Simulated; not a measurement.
**AlF$_{2}$H$_{4}$N: density, localisation and related maps**

Input

```
crystal:
  periodic: [false, false, false]
  atoms:
    - { symbol: Al, position_ang: [0.032165, 0.247413, -0.028061] }
    - { symbol: H, position_ang: [-0.166043, 0.322194, 1.521302] }
    - { symbol: F, position_ang: [1.546032, 0.421185, -0.718923] }
    - { symbol: F, position_ang: [-1.279294, 0.059398, -1.050339] }
    - { symbol: "N", position_ang: [0.027022, -2.519729, 1.387802] }
    - { symbol: H, position_ang: [-0.684711, -2.69883, 0.666996] }
    - { symbol: H, position_ang: [0.96425, -2.640202, 0.981536] }
    - { symbol: H, position_ang: [-0.071421, -1.53753, 1.732387] }
basis:
  gaussian: { orbitals: def2-SVP }
hamiltonian:
  xc: blyp
relax:
  f_tol: 0.03
  max_steps: 50
output:
  orbitals: {}
```

Launched as:

```sh
dft run input.yaml --threads 1 --pin off --max-ram 2048MiB --backend cpu --events-out ev --progress --plain --runs-dir out
```

The fields are those of the run's last geometry, not of the input's.

Level of theory: RKS BLYP/def2-SVP.

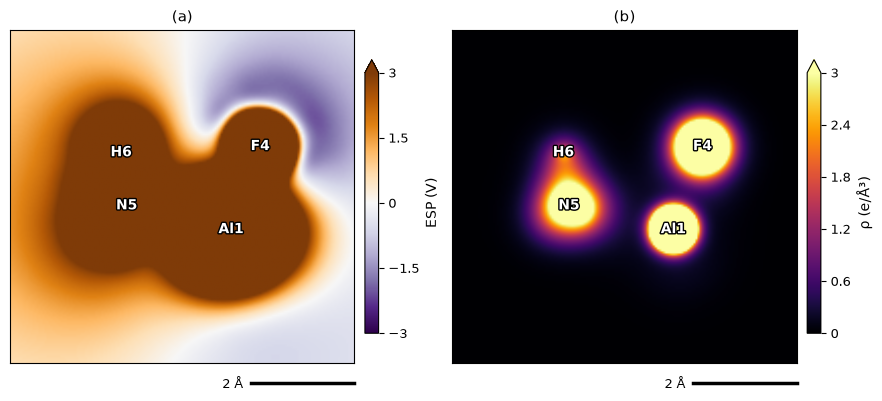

Figure 1. (a) molecular electrostatic potential; (b) electron density on the plane of atoms Al1, N5 and H6.

Read the bonding off the picture.

Answer.
- The plane passes through Al, F, N and H nuclei.
- Al–F (1.70 Å): ρ at the midpoint is about 0.74 e/Å³.
- Al–N (2.07 Å): ρ is about 0.46 e/Å³ halfway.
- N–H (1.03 Å): the density is about 2.8 e/Å³ at the midpoint.
- In this plane, outside the dense part of the molecule, the potential is most negative (−2.0 V) near F4.

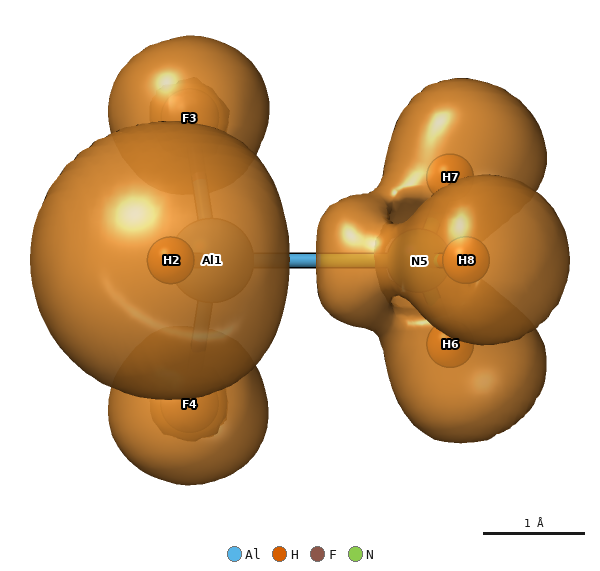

Figure 2. Isosurface of the ELF at 0.75 (orange), seen across its widest extent. Core shells and regions of very low density are left out.

What do the ELF domains correspond to?

Answer. The surface consists of one region around a hydrogen nucleus, two regions wrapped around F (the valence shell of each) and one joined region spread over several atoms (H, N), in which their bonds and any lone pairs are merged. Along the contacts the grid gives the following. Al–F (1.70 Å): the ELF peaks at about 0.85 in the valence shell of F, 0.6 Å from its nucleus, and is about 0.25 at the midpoint. Al–N (2.07 Å): the ELF peaks at about 0.95 in the valence shell of N, 0.8 Å from its nucleus, and is about 0.75 at the midpoint.

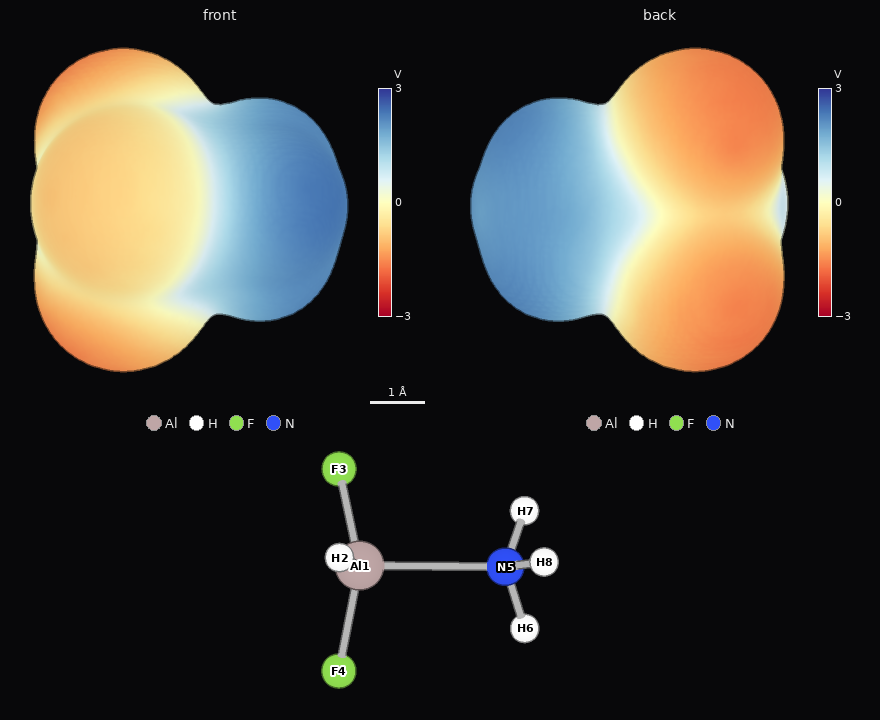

Figure 3. The molecular electrostatic potential painted on the density surface at 0.001 e/bohr³, seen from the front and from behind; the colour scale runs from red (negative) to blue (positive). The bare structure is drawn below in the same view.

Which sites attract a positive test charge, and which a negative one?

Answer. A positive charge is drawn to the negative regions and a negative charge to the positive ones. The most negative region (about −1.6 V, or −37 kcal/mol for a unit charge) lies over F3 and F4, the most positive (about +2.3 V, or +53 kcal/mol for a unit charge) over H8.

Time and hardware: the BLYP/def2-SVP relaxation behind this (8 atoms in its input) took 28 s of wall time on one thread of Arm Neoverse V2, with a peak memory of 0.14 GiB. The host was shared, and the program was a development build.
